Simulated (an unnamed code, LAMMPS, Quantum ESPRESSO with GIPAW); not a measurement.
# From local structure to NMR parameters in Si12B2O27

The model is an amorphous boron-doped silica of 41 atoms, Si12B2O27, relaxed by DFT.

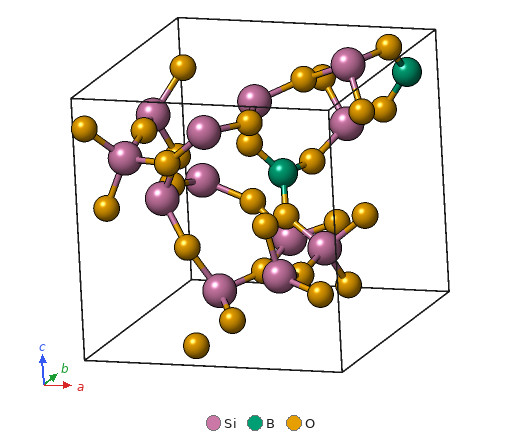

The relaxed model (silicon pink, boron teal, oxygen orange). Bonds to atoms that aren't drawn are left out.

| atom | surroundings | further | mean bond (Å) | bridge angle (°) |
| --- | --- | --- | --- | --- |
| Si1 | Q4 | next 4 Si | 1.632 | 143 |
| Si2 | Q4 | next 4 Si | 1.637 | 151 |
| Si3 | Q4 | next 4 Si | 1.644 | 146 |
| Si4 | Q4 | next 1 B, 3 Si | 1.626 | 139 |
| Si5 | Q4 | next 4 Si | 1.643 | 150 |
| Si6 | Q4 | next 2 B, 2 Si | 1.623 | 142 |
| Si7 | Q4 | next 4 Si | 1.626 | 137 |
| Si8 | Q4 | next 1 B, 3 Si | 1.625 | 148 |
| Si9 | Q4 | next 4 Si | 1.632 | 145 |
| Si10 | Q4 | next 1 B, 3 Si | 1.628 | 146 |
| Si11 | Q4 | next 1 B, 3 Si | 1.632 | 130 |
| Si12 | Q4 | next 4 Si | 1.632 | 142 |
| B13 | B[3] | next 3 Si | 1.374 | 133 |
| B14 | B[3] | next 3 Si | 1.379 | 138 |
| O15 | bridging Si-O-Si | - | 1.623 | 154 |
| O16 | bridging Si-O-Si | - | 1.644 | 157 |
| O17 | bridging Si-O-Si | - | 1.625 | 155 |
| O18 | bridging Si-O-Si | - | 1.616 | 135 |
| O19 | bridging B-O-Si | - | 1.498 | 141 |
| O20 | bridging Si-O-Si | - | 1.631 | 129 |
| O21 | bridging B-O-Si | - | 1.505 | 133 |
| O22 | bridging Si-O-Si | - | 1.619 | 161 |
| O23 | bridging Si-O-Si | - | 1.628 | 148 |
| O24 | bridging Si-O-Si | - | 1.618 | 138 |
| O25 | bridging Si-O-Si | - | 1.637 | 128 |
| O26 | bridging Si-O-Si | - | 1.621 | 151 |
| O27 | bridging Si-O-Si | - | 1.628 | 138 |
| O28 | bridging Si-O-Si | - | 1.639 | 138 |
| O29 | bridging B-O-Si | - | 1.513 | 129 |
| O30 | bridging Si-O-Si | - | 1.626 | 136 |
| O31 | bridging Si-O-Si | - | 1.636 | 131 |
| O32 | bridging B-O-Si | - | 1.505 | 138 |
| O33 | bridging Si-O-Si | - | 1.654 | 157 |
| O34 | bridging Si-O-Si | - | 1.629 | 141 |
| O35 | bridging Si-O-Si | - | 1.619 | 140 |
| O36 | bridging B-O-Si | - | 1.508 | 126 |
| O37 | bridging Si-O-Si | - | 1.622 | 168 |
| O38 | bridging B-O-Si | - | 1.500 | 148 |
| O39 | bridging Si-O-Si | - | 1.667 | 138 |
| O40 | bridging Si-O-Si | - | 1.638 | 140 |
| O41 | bridging Si-O-Si | - | 1.640 | 151 |

**Question.** What NMR parameters does DFT with PBE give for these sites (GIPAW shieldings, PAW field gradients)?

Reference lines, from the same functional and files: 29Si: δ = (307.6 − σ) / 1.246, zero at TMS, fitted to 11 measured sites in Al2Si2O5(OH)4, Al2SiO5, BaSiO3, Li2Si2O5, LiAlSi2O6, Mg3Si4O10(OH)2, Na2Si2O5, SiO2 and SrLi2SiO4 and others, with a scatter of 1.4 ppm (standard error over the points kept); 17O: δ = (263.5 − σ) / 1.182, zero at liquid water, fitted to 7 measured sites in Al2O3, Li2SO4·H2O, MgO, Na2Si2O5 and SiO2, with a scatter of 5.0 ppm (standard error over the points kept); 11B: δ = (94.1 − σ) / 0.982, zero at BF3·OEt2, fitted to 4 measured sites in BN, Ca(BH4)2, CaB2Si2O8 and Na2Al2B2O7, with a scatter of 0.19 ppm (standard error over the points kept). Those crystals were relaxed in atoms and cell by the unnamed code on the PAW set used for this model (soft_1). The σ that goes into the lines is σ_iso plus the shape term of a spherical sample, 7.0 ppm here. The silicon line rests on four-coordinate oxides alone. NaBH4 (an ordered model of a disordered phase, 8 ppm off the line) was left out of the boron fit. Of the shifts, some of 29Si (fitted from -108.5 to -68 ppm) lie beyond the fitted range, where the error can exceed the scatter.

σ_iso holds no macroscopic shape term. C_Q is for 17O and 11B.

| atom | σ_iso (ppm) | span (ppm) | δ_iso (ppm) | C_Q (MHz) | η_Q |
| --- | --- | --- | --- | --- | --- |
| Si1 | 433.2 | 19.6 | -106.4 | - | - |
| Si2 | 443.2 | 19.5 | -114.4 | - | - |
| Si3 | 434.6 | 19.4 | -107.6 | - | - |
| Si4 | 424.7 | 10.0 | -99.6 | - | - |
| Si5 | 441.0 | 24.8 | -112.7 | - | - |
| Si6 | 436.1 | 12.1 | -108.8 | - | - |
| Si7 | 425.5 | 8.1 | -100.2 | - | - |
| Si8 | 439.5 | 21.3 | -111.5 | - | - |
| Si9 | 434.2 | 13.5 | -107.2 | - | - |
| Si10 | 435.5 | 10.5 | -108.2 | - | - |
| Si11 | 419.5 | 21.0 | -95.4 | - | - |
| Si12 | 430.0 | 22.7 | -103.9 | - | - |
| B13 | 74.1 | 13.9 | 13.3 | 2.49 | 0.18 |
| B14 | 75.7 | 8.0 | 11.7 | 2.59 | 0.08 |
| O15 | 209.4 | - | 39.9 | -6.58 | 0.05 |
| O16 | 205.2 | - | 43.4 | -7.38 | 0.16 |
| O17 | 198.2 | - | 49.3 | -6.59 | 0.02 |
| O18 | 195.3 | - | 51.8 | -5.33 | 0.57 |
| O19 | 174.9 | - | 69.1 | -6.69 | 0.65 |
| O20 | 189.6 | - | 56.6 | -5.40 | 0.27 |
| O21 | 175.9 | - | 68.2 | -6.04 | 0.51 |
| O22 | 215.8 | - | 34.4 | -6.75 | 0.13 |
| O23 | 211.4 | - | 38.2 | -6.51 | 0.25 |
| O24 | 205.2 | - | 43.4 | -5.80 | 0.21 |
| O25 | 192.5 | - | 54.1 | -5.63 | 0.48 |
| O26 | 215.6 | - | 34.6 | -6.56 | 0.26 |
| O27 | 196.6 | - | 50.7 | -5.83 | 0.43 |
| O28 | 211.4 | - | 38.2 | -6.49 | 0.17 |
| O29 | 170.7 | - | 72.6 | -6.56 | 0.88 |
| O30 | 205.0 | - | 43.6 | -5.68 | 0.27 |
| O31 | 203.6 | - | 44.8 | -5.80 | 0.52 |
| O32 | 177.8 | - | 66.6 | -6.60 | 0.64 |
| O33 | 212.7 | - | 37.1 | -7.60 | 0.17 |
| O34 | 209.9 | - | 39.4 | -6.01 | 0.31 |
| O35 | 209.7 | - | 39.6 | -5.72 | 0.17 |
| O36 | 163.8 | - | 78.5 | -5.82 | 0.38 |
| O37 | 216.5 | - | 33.8 | -6.79 | 0.03 |
| O38 | 180.2 | - | 64.6 | -6.72 | 0.50 |
| O39 | 200.2 | - | 47.6 | -7.56 | 0.12 |
| O40 | 191.3 | - | 55.2 | -6.24 | 0.20 |
| O41 | 213.6 | - | 36.3 | -6.78 | 0.10 |

Over the 12 sites of class Q4, δ_iso falls with the mean bridging angle, by 0.94 ppm for each degree (correlation -0.95). A cell this small, quenched at 20 K/ps, samples local units but gives no reliable shares of them. Strain and the lack of motion tend to raise the couplings of tetrahedral and modifier sites above measured ones. In tests on four oxide crystals this set-up gave field gradients 4 to 9 % above those of a second PAW code at oxygen, and 6 % below at Al in corundum. The response used a single k-point, (¼, ¼, ¼). In tests on three oxide cells of about 25 atoms that left errors of 1 to 3.5 ppm on Si and Al, under 1 ppm on B, Li and H and 5 to 12 ppm on O (r.m.s., against a shifted 2×2×2 mesh); other nuclei were not tested. Spans missed by up to 10 ppm on Si and Al and by tens of ppm on O, so none are given for anions.

Measured cost of this study's runs, whether or not they are used above (PBE, Si12B2O27, 41 atoms), on shared hosts:

| program | run | k-mesh | cutoff | hardware | wall time |
| --- | --- | --- | --- | --- | --- |
| unnamed code | SCF and fields at the nuclei | 2×2×2 | 420 eV | 4 threads of Arm Neoverse V2 | 20 s |

Each time is that of one step. Some steps read the files of earlier runs, which need not all be listed here.

[Hosts, paths, dates, database ids (printed as entryN), source tags and the programs' standing remarks are cut or masked in the printed files.]

[Where a shifted k mesh is named, it is that of the shielding runs; field gradients and relaxations by the unnamed code can have run on the unshifted mesh.]

[This study's Quantum ESPRESSO runs used a patched development version (8.0dev).]
